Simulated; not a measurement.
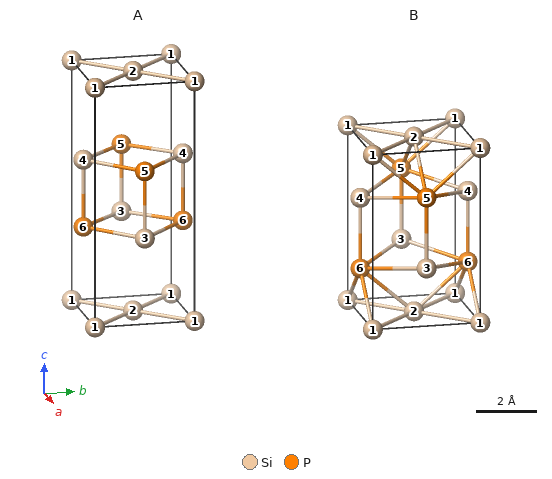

Two geometries of crystalline Si$_{2}$P (a generated structure, set up in P4/nmm) (coarse preliminary run), drawn at one scale. One is the start of a relaxation, the other its converged end. Style: ball-and-stick. Shown: the cell of the calculation, slightly off an axis.

Method: DFT PBE, scalar-relativistic, plane waves, PAW. Set-up: plane-wave cutoff 420 eV; k-point mesh 6 × 6 × 4; occupations gaussian; smearing width 0.1 eV; no spin polarisation; cell and atoms relaxed; force threshold 0.04 eV/Å; at most 70 steps.

### Which of the two is the end point?

Structure A is the relaxed one. The largest moves relative to the cell, 0.82 Å, are those of P5 and P6. P5 goes along −c. Largest moves by element: P 0.82 Å, Si 0.23 Å. The drawn cell changes as follows: a = b 3.726 → 3.451 Å (−7.4 %), c 6.135 → 8.417 Å (+37.2 %); the volume changes by +17.7 %. Near-neighbour distances that change, for instance: Si1–P5 2.472 → 3.506 Å, Si1–Si3 2.751 → 3.469 Å, Si3–P6 2.664 → 2.441 Å, Si1–Si2 2.634 → 2.440 Å. Near contacts open: Si1–P5 (2.47 → 3.51 Å), Si1–P6 (2.47 → 3.51 Å), Si2–P5 (2.47 → 3.51 Å), Si2–P6 (2.47 → 3.51 Å). Bond angles that change, for instance: P6–Si3–P6 162.8° → 178.0°, Si3–P6–Si3 162.8° → 178.0°, Si3–P6–Si4 81.4° → 91.0°. The space group stays P4/nmm (No. 129). After 14 accepted moves (19 points after the start) the energy has fallen by 315 meV per atom. Largest force component: 1.3 eV/Å at the start, 0.0026 eV/Å at the end. Pressure: 8.70 GPa at the start and 0.06 GPa at the end. The line search rejected the trial steps at points 8, 12, 13 of the run, counted from 0. At 2 points the geometry stayed and the basis and grid were re-selected for the new cell (energy shift of 17.5 meV per atom at most each time).

Timing: the PBE cell relaxation behind this (6 atoms in its input) took 1.7 min on one thread of AMD EPYC 7R43 (Zen 3), with a peak memory of 0.43 GiB. The command was `dft run input.yaml --threads 1 --pin off --max-ram 2560MiB --backend cpu --events-out ev --progress --plain --runs-dir out`. The host was shared, and the program was a development build.
